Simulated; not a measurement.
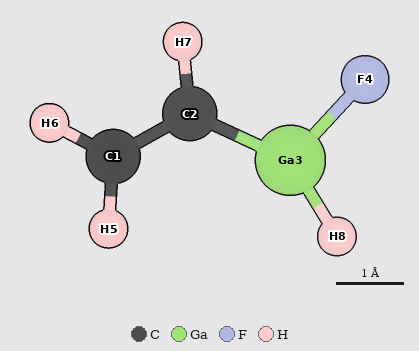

Fig. 1: The structure as given in the input (ball-and-stick view, seen on its broad side; atoms are numbered from 1 in the order of the input). Sticks mark near contacts.

**C$_{2}$H$_{4}$FGa: frequency calculation**

The run: frequency calculation of C$_{2}$H$_{4}$FGa. Method and program: HF/STO-3G, RHF.

The geometry was optimised with HF/STO-3G. Figures and captions count atoms from 1; the log counts them from 0 in places.

### Input file
```yaml
crystal:
  periodic: [false, false, false]
  atoms:
    - symbol: C
      position_ang: [-0.806665, 1.137228, 0.059120]
    - symbol: C
      position_ang: [0.282645, 0.392898, -0.052180]
    - symbol: Ga
      position_ang: [0.347440, -1.278677, 0.005826]
    - symbol: F
      position_ang: [1.926336, -1.742142, -0.179578]
    - symbol: H
      position_ang: [-1.795627, 0.713507, 0.203734]
    - symbol: H
      position_ang: [-0.794536, 2.223718, 0.014513]
    - symbol: H
      position_ang: [1.186012, 0.972414, -0.191901]
    - symbol: H
      position_ang: [-0.345704, -2.419146, 0.140567]
basis:
  gaussian: {orbitals: STO-3G}
hamiltonian: {xc: hf}
phonons: {temperatures: {t_min: 298.15, t_max: 298.15, t_step: 1}}
```

Machine: 1 thread of Arm Neoverse V1, 24 GiB of memory available, shared host.

Command:
```bash
dft run job.yaml --threads 1 --pin off --max-ram 3480MiB --events-out events.jsonl --progress --plain --runs-dir runs
```

### What the program printed
```
Functional definition: HF
  name "HF"
  exchange = exact_x
  correlation = 0
476 factors; integrals over basis functions are off by at most 2.9e-5 eV
mean field evaluation 1: about -56489.8296 eV, gradient 2.2e1 eV
mean field evaluation 2: about -56489.9064 eV, gradient 2.1e1 eV
mean field evaluation 4: about -56492.1782 eV, gradient 1.8e0 eV
mean field evaluation 8: about -56492.2016 eV, gradient 2.3e-2 eV
mean field -56492.19972427 eV, -2076.0500480785 hartree, gradient 6.3e-5 eV, S^2 0.000000; 0 other end points of the search recorded, 0 dependent functions left out
the calculation of the forces begins
reference -56492.19972427 eV, -2076.0500480785 hartree; 28, 28 occupied and 9, 9 virtual orbitals, 476 factors
these checks for a lower state are left out or cut short: stability, starts, cluster_reference, orbital_swaps, neighbouring_geometries, increment
476 factors; integrals over basis functions are off by at most 2.9e-5 eV
mean field evaluation 16: about -56492.1994 eV, gradient 2.2e-4 eV
mean field -56492.19939710 eV, -2076.0500360554 hartree, gradient 1.9e-6 eV, S^2 0.000000; 0 other end points of the search recorded, 0 dependent functions left out
[... from here on the field's lines of each further geometry are left out, up to the last ...]
the calculation of the forces begins
reference -56492.19971955 eV, -2076.0500479051 hartree; 28, 28 occupied and 9, 9 virtual orbitals, 476 factors
these checks for a lower state are left out or cut short: stability, starts, cluster_reference, orbital_swaps, neighbouring_geometries, increment
476 factors; integrals over basis functions are off by at most 2.9e-5 eV
mean field -56492.19971895 eV, -2076.0500478831 hartree, gradient 1.9e-6 eV, S^2 0.000000; 0 other end points of the search recorded, 0 dependent functions left out
the calculation of the forces begins
reference -56492.19971895 eV, -2076.0500478831 hartree; 28, 28 occupied and 9, 9 virtual orbitals, 476 factors
Total energy: -56492.19972427 eV, -2076.0500480785 hartree
Atom 0 at    -0.806665     1.137228     0.059120 Å, force     0.000421     0.001157    -0.000110 eV/Å
Atom 1 at     0.282645     0.392898    -0.052180 Å, force     0.000936     0.000492     0.000043 eV/Å
Atom 2 at     0.347440    -1.278677     0.005826 Å, force     0.000411     0.000342    -0.000259 eV/Å
Atom 3 at     1.926336    -1.742142    -0.179578 Å, force    -0.000149     0.000053     0.000036 eV/Å
Atom 4 at    -1.795627     0.713507     0.203734 Å, force    -0.000945    -0.000296     0.000155 eV/Å
Atom 5 at    -0.794536     2.223718     0.014513 Å, force     0.000123    -0.000354    -0.000063 eV/Å
Atom 6 at     1.186012     0.972414    -0.191901 Å, force    -0.000588    -0.000397     0.000074 eV/Å
Atom 7 at    -0.345704    -2.419146     0.140567 Å, force    -0.000209    -0.000998     0.000123 eV/Å
Dipole moment:    -0.236445     0.227567     0.021525 e Å
Vibrations: 75.40 177.30 392.82 488.64 491.56 642.66 709.44 895.13 1215.38 1221.87 1302.25 1569.69 1700.48 1945.29 2160.19 3621.02 3651.86 3773.11 cm⁻¹, zero-point energy 1.613908 eV
```

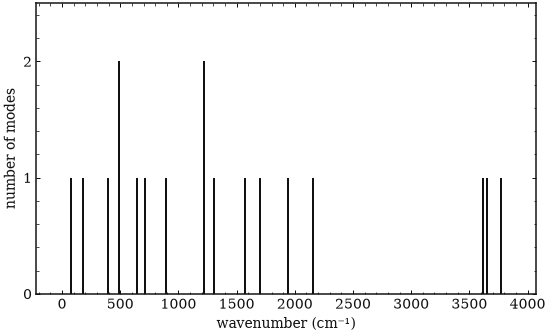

Fig. 2: Harmonic vibrational wavenumbers from the force constants; neighbouring modes closer than 17 cm⁻¹ are counted in one stick. 18 modes from 75 to 3773 cm⁻¹, none imaginary.

### Results in brief

| quantity | value |
| --- | --- |
| outcome | converged |
| total energy | −2076.050048 hartree |
| basis functions | 37 |
| largest force | 0.001 eV/Å |
| zero-point energy | 0.059310 hartree |
| dipole moment | 1.58 D |
| wavenumbers, lowest and highest | 75 and 3773 cm⁻¹ |
| wall time | 29 s |
| peak memory | 0.086 GiB |
